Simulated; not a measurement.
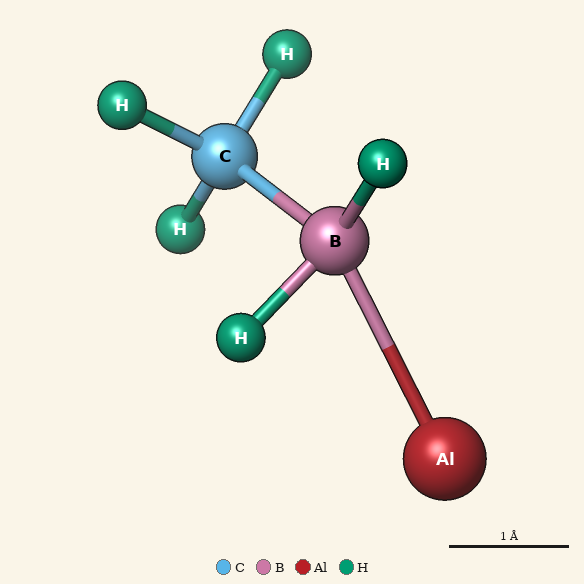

Starting geometry of the run.

The calculation was set up as follows.

```yaml
crystal:
  periodic: [false, false, false]
  atoms:
    - {symbol: C, position_ang: [-0.531592, 1.057887, -0.211637]}
    - {symbol: B, position_ang: [0.507466, -0.114268, -0.216348]}
    - {symbol: Al, position_ang: [0.240014, -2.068299, 0.383399]}
    - {symbol: H, position_ang: [-1.448740, 0.896393, 0.356158]}
    - {symbol: H, position_ang: [-0.812011, 1.306202, -1.243737]}
    - {symbol: H, position_ang: [-0.043937, 1.962408, 0.174083]}
    - {symbol: H, position_ang: [1.542571, 0.047900, -0.815074]}
    - {symbol: H, position_ang: [0.528532, -0.141819, 0.933128]}
basis:
  gaussian: {orbitals: def2-SVP}
magnetization: {spin_polarized: true, initial_magnetization: 1}
hamiltonian: {xc: pbe, dispersion: d4}
relax: {f_tol: 0.03, max_steps: 250}
```

It was started with:

```sh
dft run in.yaml --threads 2 --pin off --events-out ev --progress --plain --max-ram 4352MiB
```

Output (its end):

```
795 factors; their error is unknown
mean field -8380.32373446 eV, -307.9712168540 hartree, gradient 9.5e-6 eV, S^2 0.760185; 1 other end points of the search recorded, 0 dependent functions left out
the calculation of the forces begins
reference -8380.32377083 eV, -307.9712181904 hartree; 15, 14 occupied and 56, 57 virtual orbitals, 795 factors
Total energy: -8380.46097295 eV, -307.9762602754 hartree
Atom 0 at    -0.585368     1.191965    -0.249652 Å, force    -0.011831     0.011940    -0.005053 eV/Å
Atom 1 at     0.384469    -0.017113     0.038068 Å, force     0.001827    -0.006855    -0.001160 eV/Å
Atom 2 at     0.618168    -2.114819     0.029176 Å, force    -0.000061     0.004699    -0.000791 eV/Å
Atom 3 at    -1.507382     1.149824     0.365202 Å, force     0.003015    -0.001692     0.000826 eV/Å
Atom 4 at    -0.884741     1.249947    -1.315806 Å, force     0.001166    -0.002853     0.001792 eV/Å
Atom 5 at    -0.084736     2.156821    -0.005751 Å, force     0.004028    -0.003732    -0.001086 eV/Å
Atom 6 at     1.360608    -0.292855    -0.709639 Å, force     0.001284     0.002014    -0.000981 eV/Å
Atom 7 at     0.681285    -0.377366     1.208373 Å, force     0.000572    -0.003520     0.006454 eV/Å
Dipole moment:    -0.041684    -0.090358    -0.017887 e Å
```

Run time: the run behind this (8 atoms in its input) took 6 s (wall time) on 2 threads of AMD EPYC 9R45. The host was shared, so the time is rough. The program was a development build.
